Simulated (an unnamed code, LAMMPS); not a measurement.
# Gaps and forces of glassy Ca3Al2Si3O12 (120 atoms) up the ladder of functionals, part 3 of 4

Aim: see how levels and forces of glassy Ca3Al2Si3O12 (120 atoms) change from semilocal to hybrid functionals, and at what cost.

unnamed code; Kohn-Sham DFT, PBE, PAW (set soft_2), plane waves.

The cell: 12 Al, 18 Ca, 72 O and 18 Si. The quench rate of 10 K/ps is many orders above laboratory rates. The starting topology of bonds comes from the classical model. Only the Γ point is sampled, in a cell whose shortest periodic width is 11 Å.

So far. Step 5 (Functional r2SCAN (500 eV)): Forces differ from the reference by 140 meV/Å r.m.s., 11 % of their size; the pressure by -4.5 GPa and the gap by +0.54 eV. Step 6 (Functional LDA): Forces differ from the reference by 139 meV/Å r.m.s., 11 % of their size; the pressure by -8.2 GPa and the gap by -0.18 eV.

### 7. Functional PBE0

PBE0 mixes in a quarter of exact exchange at all ranges.

This step: Kohn-Sham DFT, PBE0, PAW (set soft_2), plane waves (unnamed code).

Contents of input.yaml:

```yaml
crystal:
  lattice:
    - [11.47061, 0.0, 0.0]
    - [0.0, 11.47061, 0.0]
    - [0.0, 0.0, 11.47061]
  atoms:
    [... the 120 atom lines of step 3 ...]
kpoints:
  mp_grid: { grid: [1, 1, 1] }
hamiltonian:
  xc: pbe0
scf:
  occupations: { method: fixed }
output:
  forces: true
  stress: true
  populations: true
  dos:
    method: { smearing: { sigma: 0.08 } }
    de: 0.1
    projected: { site_lists: { Al: [Al], Ca: [Ca], O: [O], Si: [Si] } }
  eigenvalues: true
```

On the command line:

```sh
> dft run input.yaml --threads 6 --pin off --max-ram 102400MiB --backend cuda --events-out ev --progress --plain --runs-dir out
```

Numbers of over 12 decimals in the logs are rounded to 6 here.

The log of the run:

```text
[...]
GPU FFT provider: cuFFT
GPU libraries: cuBLAS 13.8.2, cuFFT 12.4.0, cuSOLVER 12.3.4
Crystal: 120 atoms, lattice volume = 1509.244 Å³
Basis set: ecut = 420 eV, 29423 PW (Γ), exchange–correlation on 160×160×160 points (8 copies of the dense FFT grid, shifted against one another)
Bands: 480, of which v1, the nominal top of the filled ones, is band 360 counted from 1 (359 counted from 0)
Symmetry: 1 space group operations
[...]
k-points: 1
[...]
GPU buffer pool allocated for 512000 grid points (all kernels)
[...]
SCF iter   1: F=—  HF=-91610.836638 eV  |F-HF|=—  |Δ(HF+E_count)|=         —  Δρ=2.07e-3  dr2=6.93e-2  ethr=1.77e-3  ⟨swp⟩=11.0  Hψ=3606  notcnv=0  reapply=1
[...]
SCF iter   4: F=-91610.855320 eV  HF=-91610.855157 eV  |F-HF|=1.62e-4  |Δ(HF+E_count)|=   3.33e-3  Δρ=2.71e-4  dr2=7.40e-4  ethr=3.80e-7  ⟨swp⟩=4.0  Hψ=1379  notcnv=0
SCF 1 stopped early in 4 iterations: F = -91610.855320 eV  dr2 = 7.40e-4
[...]
GPU FFT provider: cuFFT
GPU libraries: cuBLAS 13.8.2, cuFFT 12.4.0, cuSOLVER 12.3.4
[...]
GPU buffer pool allocated for 512000 grid points (all kernels)
[...]
Exchange kernel: α = 0.2500, full range, Wigner–Seitz truncation, v(0) = 4509.3703 eV·Å³, q-mesh 1×1×1, nearest image of the exchange supercell L = 11.47 Å, pair-density grid 60×60×60, without the augmentation charges, whose exchange is taken in its separable form (sized by the pseudopotential files, [...]
Frozen-core exchange: fock
SCF iter   1: F=—  HF=-91648.242139 eV  |F-HF|=—  |Δ(HF+E_count)|=         —  Δρ=7.15e-3  dr2=9.47e-1  ethr=1.03e-6  ⟨swp⟩=11.0  Hψ=3464  notcnv=0  reapply=1
[...]
SCF iter   7: F=-91648.227137 eV  HF=-91648.227146 eV  |F-HF|=9.41e-6  |Δ(HF+E_count)|=   4.07e-4  Δρ=4.25e-5  dr2=3.33e-5  ethr=2.31e-9  ⟨swp⟩=4.0  Hψ=2405  notcnv=0
SCF 2 stopped early in 7 iterations: F = -91648.227137 eV  dr2 = 3.33e-5
[...]
hybrid outer 1: dexx = +3.763e-1 eV, tail = 3.50e-4 eV
GPU FFT provider: cuFFT
GPU libraries: cuBLAS 13.8.2, cuFFT 12.4.0, cuSOLVER 12.3.4
GPU buffer pool allocated for 512000 grid points (all kernels)
[...]
Frozen-core exchange: fock
SCF iter   1: F=—  HF=-91648.223487 eV  |F-HF|=—  |Δ(HF+E_count)|=         —  Δρ=4.74e-5  dr2=2.44e-5  ethr=2.43e-7  ⟨swp⟩=8.0  Hψ=1403  notcnv=0
[...]
SCF iter   5: F=—  HF=-91648.223489 eV  |F-HF|=—  |Δ(HF+E_count)|=   1.51e-7  Δρ=1.93e-6  dr2=3.76e-8  ethr=5.41e-12  ⟨swp⟩=13.0  Hψ=1963  notcnv=0  reapply=1
SCF iter   6: F=-91648.223489 eV  HF=-91648.223489 eV  |F-HF|=1.76e-9  |Δ(HF+E_count)|=   6.74e-9  Δρ=4.33e-7  dr2=2.46e-9  ethr=1.01e-11 (applied; sched 5.07e-12)  ⟨swp⟩=3.0  Hψ=1190  notcnv=0
SCF 3 converged in 6 iterations: F = -91648.223489 eV  dr2 = 2.46e-9
[...]
Free energy (F): -91648.223490 eV
Frozen-core exchange: fock
[...]
Internal energy: -91648.223490 eV  (E = F + TS)
E sigma→0 (E₀):  -91648.223490 eV
Fermi energy:    4.358227 eV
[...]
Σ components = -91648.223490   (vs F -91648.223490, Δ=-1.46e-11)
--- Forces (eV/Å), atoms counted from 1 ---
  atom   1  Al    -0.15184723    -1.63797676    -0.68889592
  atom   2  Al    -1.08894315     0.43763719     0.53321687
  atom   3  Al    -0.72870900    -0.78515740     2.19395324
  atom   4  Al     0.22791344     0.18531677    -0.11261231
[...]
atom 120  Si    -0.13480523     2.29504400     1.34230877
  max |Σ_I F_I| component: 1.93e-4 eV/Å
--- Stress (GPa, compression-positive) ---
        2.109754       0.631010       1.947677
        0.631010      -0.380907       1.769319
        1.947673       1.769322       2.522800
  P = ⅓ Tr σ = 1.4172 GPa (14.172 kbar)
--- Band table (eV) ---
[...]
--- Löwdin populations: 120 sites ---
  site symbol       q [e]
     0     Al      1.6697
     1     Al      1.7674
     2     Al      1.6377
[...]
119     Si      2.2468
  spilling = 0.012876 (of n_electrons = 720.000000)
```

Elapsed: 46 s, on 1 × NVIDIA H100 80GB HBM3 with 6 threads of AMD EPYC 7R13 (Zen 3), shared host; peak memory 4.8 GiB.

That memory is the host's; the program planned up to 5.3 GiB on the GPU.

Forces differ from the reference by 176 meV/Å r.m.s., 14 % of their size; the pressure by -4.5 GPa and the gap by +2.3 eV.

### 8. Functional PBEsol

PBEsol restores the gradient expansion of exchange for slowly varying densities and usually gives shorter bonds in solids than PBE.

This step: Kohn-Sham DFT, PBEsol, PAW (set soft_2), plane waves (unnamed code).

input.yaml: that of step 7 with these lines changed.

```diff
@@ -10,3 +10,3 @@
 hamiltonian:
-  xc: pbe0
+  xc: pbesol
 scf:
```

The log of the run:

```text
[...]
GPU FFT provider: cuFFT
GPU libraries: cuBLAS 13.8.2, cuFFT 12.4.0, cuSOLVER 12.3.4
Crystal: 120 atoms, lattice volume = 1509.244 Å³
Basis set: ecut = 420 eV, 29423 PW (Γ), exchange–correlation on 160×160×160 points (8 copies of the dense FFT grid, shifted against one another)
Bands: 480, of which v1, the nominal top of the filled ones, is band 360 counted from 1 (359 counted from 0)
Symmetry: 1 space group operations
[...]
k-points: 1
[...]
GPU buffer pool allocated for 512000 grid points (all kernels)
[...]
SCF iter   1: F=—  HF=-90310.244655 eV  |F-HF|=—  |Δ(HF+E_count)|=         —  Δρ=1.27e-2  dr2=1.98e0  ethr=1.77e-3  ⟨swp⟩=7.0  Hψ=2024  notcnv=0  defer=117
[...]
SCF iter   9: F=—  HF=-90309.713893 eV  |F-HF|=—  |Δ(HF+E_count)|=   4.64e-7  Δρ=3.45e-6  dr2=1.81e-7  ethr=4.18e-10  ⟨swp⟩=2.0  Hψ=601  notcnv=0  defer=117
SCF iter  10: F=-90309.713894 eV  HF=-90309.713894 eV  |F-HF|=2.21e-8  |Δ(HF+E_count)|=   1.79e-7  Δρ=1.68e-6  dr2=4.35e-8  ethr=1.39e-11  ⟨swp⟩=18.0  Hψ=3241  notcnv=0
SCF 1 converged in 10 iterations: F = -90309.713894 eV  dr2 = 4.35e-8
[...]
SCF converged after 10 iterations
Free energy (F): -90309.713894 eV
[...]
Internal energy: -90309.713894 eV  (E = F + TS)
E sigma→0 (E₀):  -90309.713894 eV
Fermi energy:    5.772166 eV
[...]
Σ components = -90309.713894   (vs F -90309.713894, Δ=0.00e0)
--- Forces (eV/Å), atoms counted from 1 ---
  atom   1  Al    -0.24074077    -1.65785662    -0.59141088
  atom   2  Al    -1.01089116     0.42495653     0.55051104
  atom   3  Al    -0.82747060    -0.83003330     1.97515717
  atom   4  Al     0.37151490     0.16429962    -0.03616445
[...]
atom 120  Si    -0.15227714     2.21235154     1.31353264
  max |Σ_I F_I| component: 9.63e-5 eV/Å
--- Stress (GPa, compression-positive) ---
        3.058816       0.613569       1.795014
        0.613570       0.663972       1.730211
        1.795012       1.730213       3.284033
  P = ⅓ Tr σ = 2.3356 GPa (23.356 kbar)
--- Band table (eV) ---
[...]
--- Löwdin populations: 120 sites ---
  site symbol       q [e]
     0     Al      1.7534
     1     Al      1.8501
     2     Al      1.7220
[...]
119     Si      2.3341
  spilling = 0.013889 (of n_electrons = 720.000000)
```

The job ended after 2.8 s (1 × NVIDIA H100 80GB HBM3 with 6 threads; peak memory 1.2 GiB; 4.6 s of CPU time).

That memory is the host's; the program planned up to 4.7 GiB on the GPU.

Forces differ from the reference by 42 meV/Å r.m.s., 3.3 % of their size; the pressure by -3.6 GPa and the gap by -0.098 eV.

### 9. Functional B3LYP

B3LYP mixes in a fifth of exact exchange at all ranges, with LYP correlation.

This step: Kohn-Sham DFT, B3LYP, PAW (set soft_2), plane waves (unnamed code).

input.yaml: that of step 8 with these lines changed.

```diff
@@ -10,3 +10,3 @@
 hamiltonian:
-  xc: pbesol
+  xc: b3lyp
 scf:
```

The log of the run:

```text
[...]
GPU FFT provider: cuFFT
GPU libraries: cuBLAS 13.8.2, cuFFT 12.4.0, cuSOLVER 12.3.4
Crystal: 120 atoms, lattice volume = 1509.244 Å³
Basis set: ecut = 420 eV, 29423 PW (Γ), exchange–correlation on 160×160×160 points (8 copies of the dense FFT grid, shifted against one another)
Bands: 480, of which v1, the nominal top of the filled ones, is band 360 counted from 1 (359 counted from 0)
Symmetry: 1 space group operations
[...]
k-points: 1
[...]
GPU buffer pool allocated for 512000 grid points (all kernels)
[...]
SCF iter   1: F=—  HF=-91948.747407 eV  |F-HF|=—  |Δ(HF+E_count)|=         —  Δρ=1.51e-2  dr2=2.28e0  ethr=1.77e-3  ⟨swp⟩=11.0  Hψ=3601  notcnv=0  reapply=1
[...]
SCF iter   4: F=—  HF=-91948.097626 eV  |F-HF|=—  |Δ(HF+E_count)|=   6.08e-4  Δρ=8.15e-4  dr2=5.41e-3  ethr=2.26e-6  ⟨swp⟩=4.0  Hψ=1222  notcnv=0
SCF iter   5: F=-91948.097924 eV  HF=-91948.098315 eV  |F-HF|=3.91e-4  |Δ(HF+E_count)|=   6.90e-4  Δρ=3.34e-4  dr2=1.08e-3  ethr=7.52e-7  ⟨swp⟩=4.0  Hψ=1204  notcnv=0
SCF 1 stopped early in 5 iterations: F = -91948.097924 eV  dr2 = 1.08e-3
[...]
GPU FFT provider: cuFFT
GPU libraries: cuBLAS 13.8.2, cuFFT 12.4.0, cuSOLVER 12.3.4
[...]
GPU buffer pool allocated for 512000 grid points (all kernels)
[...]
Frozen-core exchange: fock
SCF iter   1: F=—  HF=-92008.453804 eV  |F-HF|=—  |Δ(HF+E_count)|=         —  Δρ=6.06e-3  dr2=7.24e-1  ethr=1.50e-6  ⟨swp⟩=10.0  Hψ=3406  notcnv=0  reapply=1
[...]
SCF iter   6: F=—  HF=-92008.367251 eV  |F-HF|=—  |Δ(HF+E_count)|=   2.99e-3  Δρ=2.73e-4  dr2=1.09e-3  ethr=2.47e-8  ⟨swp⟩=6.0  Hψ=1850  notcnv=0
SCF iter   7: F=-92008.366928 eV  HF=-92008.366964 eV  |F-HF|=3.62e-5  |Δ(HF+E_count)|=   2.88e-4  Δρ=5.72e-5  dr2=5.47e-5  ethr=2.47e-8  ⟨swp⟩=4.0  Hψ=1505  notcnv=0
SCF 2 stopped early in 7 iterations: F = -92008.366928 eV  dr2 = 5.47e-5
[...]
hybrid outer 1: dexx = +1.954e-1 eV, tail = 2.12e-4 eV
GPU FFT provider: cuFFT
GPU libraries: cuBLAS 13.8.2, cuFFT 12.4.0, cuSOLVER 12.3.4
GPU buffer pool allocated for 512000 grid points (all kernels)
[...]
Frozen-core exchange: fock
SCF iter   1: F=—  HF=-92008.365122 eV  |F-HF|=—  |Δ(HF+E_count)|=         —  Δρ=4.02e-5  dr2=1.74e-5  ethr=1.47e-7  ⟨swp⟩=8.0  Hψ=1257  notcnv=0
[...]
SCF iter   5: F=-92008.365121 eV  HF=-92008.365121 eV  |F-HF|=2.58e-9  |Δ(HF+E_count)|=   3.77e-8  Δρ=6.32e-7  dr2=9.12e-9  ethr=1.66e-11  ⟨swp⟩=4.0  Hψ=1278  notcnv=0
SCF 3 converged in 5 iterations: F = -92008.365121 eV  dr2 = 9.12e-9
[...]
Free energy (F): -92008.365122 eV
Frozen-core exchange: fock
[...]
Internal energy: -92008.365122 eV  (E = F + TS)
E sigma→0 (E₀):  -92008.365122 eV
Fermi energy:    4.773494 eV
[...]
Σ components = -92008.365122   (vs F -92008.365122, Δ=0.00e0)
--- Forces (eV/Å), atoms counted from 1 ---
  atom   1  Al    -0.21493092    -1.53565677    -0.71639461
  atom   2  Al    -1.10836479     0.41567283     0.53405106
  atom   3  Al    -0.77009579    -0.74961214     2.23060081
  atom   4  Al     0.19652816     0.19463257    -0.10384950
[...]
atom 120  Si    -0.17349528     2.29055923     1.31037693
  max |Σ_I F_I| component: 1.42e-4 eV/Å
--- Stress (GPa, compression-positive) ---
        4.313230       0.602830       1.885464
        0.602830       1.711179       1.793726
        1.885468       1.793723       4.635360
  P = ⅓ Tr σ = 3.5533 GPa (35.533 kbar)
--- Band table (eV) ---
[...]
--- Löwdin populations: 120 sites ---
  site symbol       q [e]
     0     Al      1.6626
     1     Al      1.7602
     2     Al      1.6330
[...]
119     Si      2.2350
  spilling = 0.012780 (of n_electrons = 720.000000)
```

Wall time 43 s (1 × NVIDIA H100 80GB HBM3 with 6 threads); peak memory 4.8 GiB.

That memory is the host's; the program planned up to 5.3 GiB on the GPU.

Forces differ from the reference by 174 meV/Å r.m.s., 14 % of their size; the pressure by -2.4 GPa and the gap by +1.9 eV.

### 10. All settings compared

Differences are against the plane-wave reference (Kohn-Sham DFT, PBE, PAW (set soft_2), plane waves), whose r.m.s. force component is 1.27 eV/Å. Times are for 1 × NVIDIA H100 80GB HBM3 with 6 threads of AMD EPYC 7R13 (Zen 3), shared host. The reference's time includes grids, which some other runs skip.

| run | Δ force, r.m.s. (meV/Å) | share of r.m.s. force (%) | Δ pressure (GPa) | Δ gap (eV) | cycles | time | host memory (GiB) | planned on the GPU (GiB) |
| --- | --- | --- | --- | --- | --- | --- | --- | --- |
| reference | - | - | - | - | 9 | 3.9 s | 1.2 | 4.7 |
| functional HSE06 | 173 | 13.7 | -4.40 | 1.58 | 17 | 47 s | 4.8 | 5.3 |
| functional r2SCAN (500 eV) | 140 | 11.0 | -4.51 | 0.542 | 10 | 4.7 s | 1.5 | 5.5 |
| functional LDA | 139 | 11.0 | -8.23 | -0.178 | 10 | 3 s | 1.2 | 4.7 |
| functional PBE0 | 176 | 13.9 | -4.51 | 2.33 | 17 | 46 s | 4.8 | 5.3 |
| functional PBEsol | 42.2 | 3.33 | -3.59 | -0.0979 | 10 | 2.8 s | 1.2 | 4.7 |
| functional B3LYP | 174 | 13.7 | -2.37 | 1.94 | 17 | 43 s | 4.8 | 5.3 |

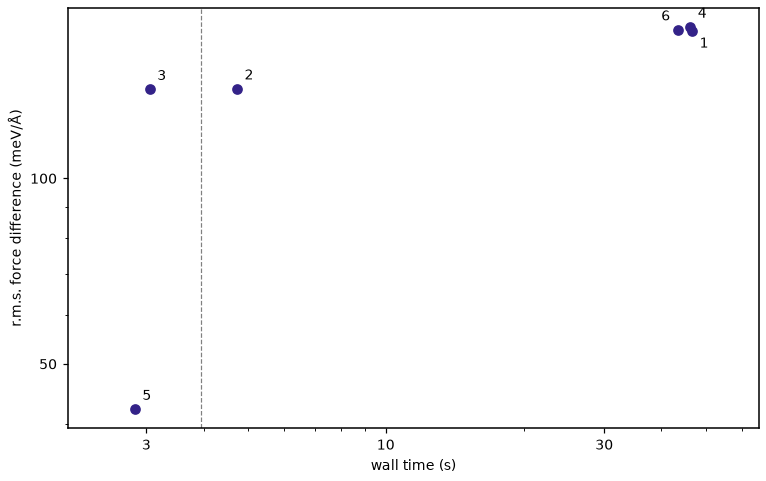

Force difference from the reference against wall time; the dashed line marks the reference's time. Points: 1 functional HSE06; 2 functional r2SCAN (500 eV); 3 functional LDA; 4 functional PBE0; 5 functional PBEsol; 6 functional B3LYP.

### 11. What the reference run shows

The comparisons rest on this run, so its electronic structure is set out here.

Neighbours are counted within 3.18 Å (O-Ca), 2.08 Å (O-Si), 2.43 Å (O-Al).

Length of the force by element and coordination:

| element | coordination | atoms | mean length of the force (eV/Å) | spread | least | most |
| --- | --- | --- | --- | --- | --- | --- |
| Al | all | 12 | 1.39 | 0.511 | 0.409 | 2.32 |
| Al | 4 | 8 | 1.40 | 0.530 | 0.409 | 2.32 |
| Al | 5 | 2 | 1.79 | 0.0206 | 1.77 | 1.81 |
| Al | 6 | 2 | 0.971 | 0.323 | 0.648 | 1.29 |
| Ca | all | 18 | 0.994 | 0.509 | 0.294 | 2.24 |
| Ca | 5 | 2 | 0.827 | 0.0899 | 0.737 | 0.917 |
| Ca | 6 | 8 | 1.04 | 0.534 | 0.448 | 2.24 |
| Ca | 7 | 3 | 0.801 | 0.513 | 0.294 | 1.50 |
| Ca | 8 | 1 | 0.359 | 0 | 0.359 | 0.359 |
| Ca | 9 | 3 | 1.06 | 0.131 | 0.910 | 1.23 |
| Ca | 10 | 1 | 1.96 | 0 | 1.96 | 1.96 |
| O | all | 72 | 2.05 | 1.01 | 0.216 | 5.68 |
| O | 2 | 8 | 2.41 | 1.05 | 1.20 | 4.51 |
| O | 3 | 26 | 2.28 | 1.09 | 0.908 | 5.68 |
| O | 4 | 34 | 1.85 | 0.872 | 0.216 | 4.47 |
| O | 5 | 4 | 1.51 | 0.761 | 0.420 | 2.37 |
| Si | all | 18 | 2.71 | 1.11 | 1.20 | 5.26 |

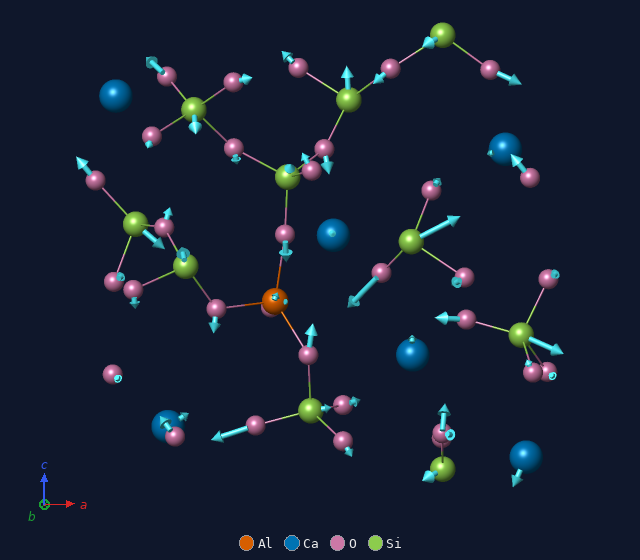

Forces as arrows; the longest in the cell is 5.68 eV/Å. Drawn is a slice 4 Å thick, seen along the normal of the ac plane.

Löwdin charges by element and coordination (they lack the spilled electrons, 0.081 e an atom on average):

| element | coordination | atoms | mean charge (e) | spread | least | most |
| --- | --- | --- | --- | --- | --- | --- |
| Al | all | 12 | 1.24 | 0.0502 | 1.17 | 1.33 |
| Al | 4 | 8 | 1.26 | 0.0519 | 1.18 | 1.33 |
| Al | 5 | 2 | 1.24 | 0.0304 | 1.21 | 1.27 |
| Al | 6 | 2 | 1.20 | 0.0241 | 1.17 | 1.22 |
| Ca | all | 18 | 1.77 | 0.0232 | 1.72 | 1.81 |
| Ca | 5 | 2 | 1.77 | 0.0047 | 1.76 | 1.77 |
| Ca | 6 | 8 | 1.75 | 0.0228 | 1.72 | 1.79 |
| Ca | 7 | 3 | 1.76 | 0.009 | 1.76 | 1.78 |
| Ca | 8 | 1 | 1.80 | 0 | 1.80 | 1.80 |
| Ca | 9 | 3 | 1.78 | 0.0229 | 1.76 | 1.81 |
| Ca | 10 | 1 | 1.79 | 0 | 1.79 | 1.79 |
| O | all | 72 | -0.929 | 0.0951 | -1.31 | -0.792 |
| O | 2 | 8 | -0.851 | 0.0742 | -0.982 | -0.799 |
| O | 3 | 26 | -0.898 | 0.0651 | -1.04 | -0.792 |
| O | 4 | 34 | -0.958 | 0.0805 | -1.13 | -0.812 |
| O | 5 | 4 | -1.05 | 0.172 | -1.31 | -0.844 |
| Si | all | 18 | 1.66 | 0.0421 | 1.57 | 1.75 |

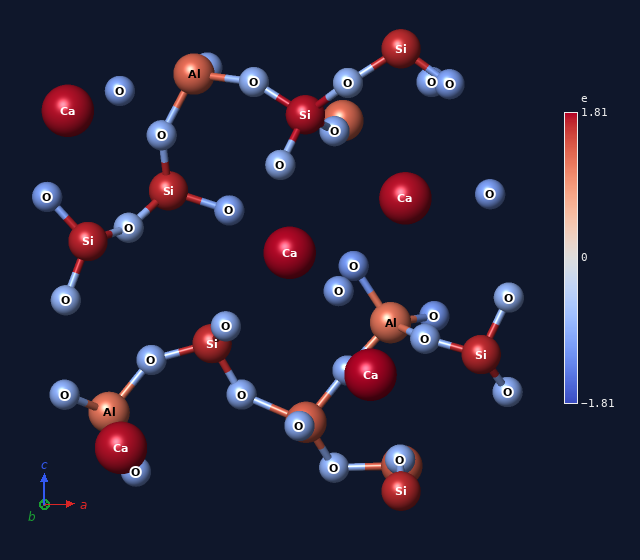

Atoms coloured by Löwdin charge. Drawn is a slice 4 Å thick, seen along the normal of the ac plane. Bonds to atoms that aren't drawn are left out.

States in the cell by windows of 1 eV, zero at the Fermi level; the larger projections on atomic orbitals stand beside the total:

| from (eV) | to (eV) | total | O p |
| --- | --- | --- | --- |
| -14 | -10 | 0.0 | 0.0 |
| -10 | -9 | 4.4 | 2.9 |
| -9 | -8 | 10.3 | 7.1 |
| -8 | -7 | 15.0 | 10.7 |
| -7 | -6 | 26.3 | 19.7 |
| -6 | -5 | 38.4 | 29.9 |
| -5 | -4 | 58.6 | 47.8 |
| -4 | -3 | 74.5 | 66.0 |
| -3 | -2 | 87.9 | 81.4 |
| -2 | -1 | 81.0 | 76.7 |
| -1 | 0 | 34.6 | 33.0 |
| 0 | 1 | 0.9 | 0.8 |
| 1 | 3 | 0.0 | 0.0 |
| 3 | 4 | 2.2 | 0.0 |
| 4 | 5 | 23.8 | 1.1 |

The curve was stored every 0.10 eV, coarse against its broadening of 0.08 eV, so these counts are rough.

With fixed occupations the program's Fermi level is the highest filled level; weight inside the gap is the broadening of levels at its edges.

Between -26 and -14 eV lie 252 more states.

The stored curve holds about 684 of the 720 electrons; the rest, give or take the few that broadening carries across the Fermi level, lie in deeper levels below its range.

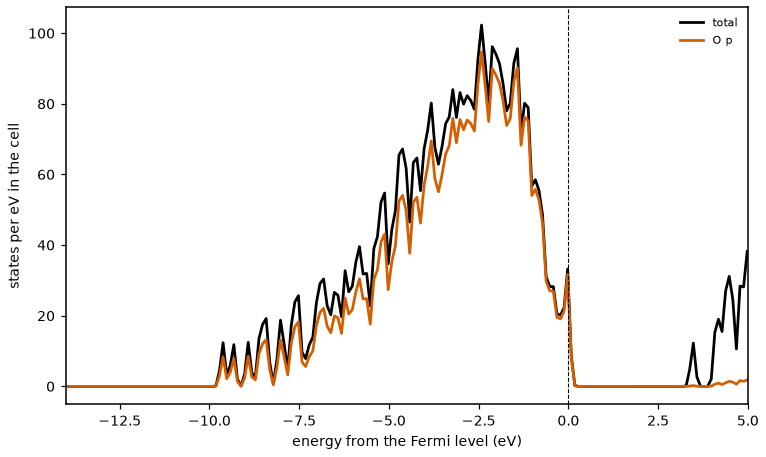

Total and projected density of states, with the broadening of the input.

The levels nearest the highest filled one (over half full), pooled over k-points and spins:

| level less the highest filled one (eV) | occupation |
| --- | --- |
| -0.405 | 2 |
| -0.290 | 2 |
| -0.206 | 2 |
| -0.0694 | 2 |
| -0.0376 | 2 |
| 0 | 2 |
| 3.47 | 0 |
| 4.10 | 0 |
| 4.18 | 0 |
| 4.34 | 0 |
| 4.39 | 0 |
| 4.49 | 0 |

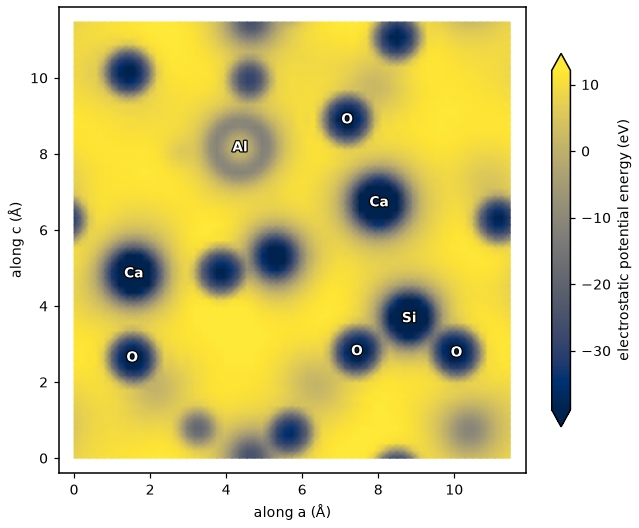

Electrostatic potential energy in the ac plane at fractional y = 0.322, with atoms of Al and Ca and O and Si within 0.2 Å of it. With pseudopotentials it is smooth inside the atoms' cores, unlike the true potential. The map starts off the cell's origin, so that atoms lie inside it.

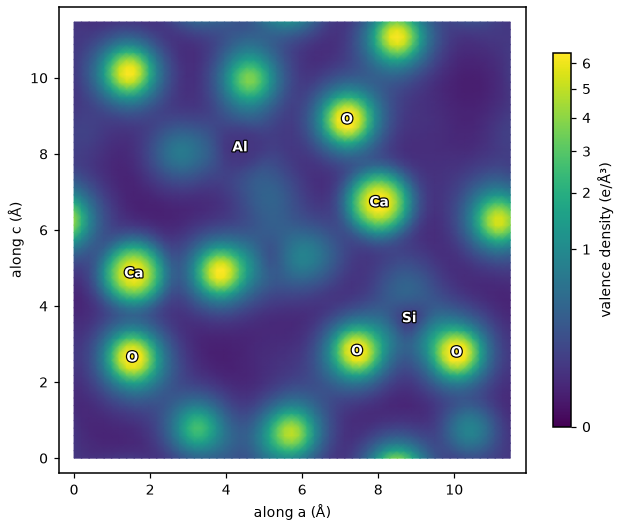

Valence density in the ac plane at fractional y = 0.322, with atoms of Al and Ca and O and Si within 0.2 Å of it. It is the smooth field of the valence electrons, not physical close to the nuclei. The map starts off the cell's origin, so that atoms lie inside it. The colour scale is stretched toward low values.

Mean Löwdin charges: Al +1.24, Ca +1.77, O -0.93, Si +1.66 e (they miss 1.4 % of the electrons, so they add up to more than the cell's charge).

(Part 3 of 4 ends here.)

[Logs are printed without paths, hosts, clocks, repeated set-up lines and the standing remarks that a program may print on its own settings, such as how far it seeks lower states.]

[Hosts, paths, dates, database ids (printed as entryN), source tags and the programs' standing remarks are cut or masked in the printed files.]
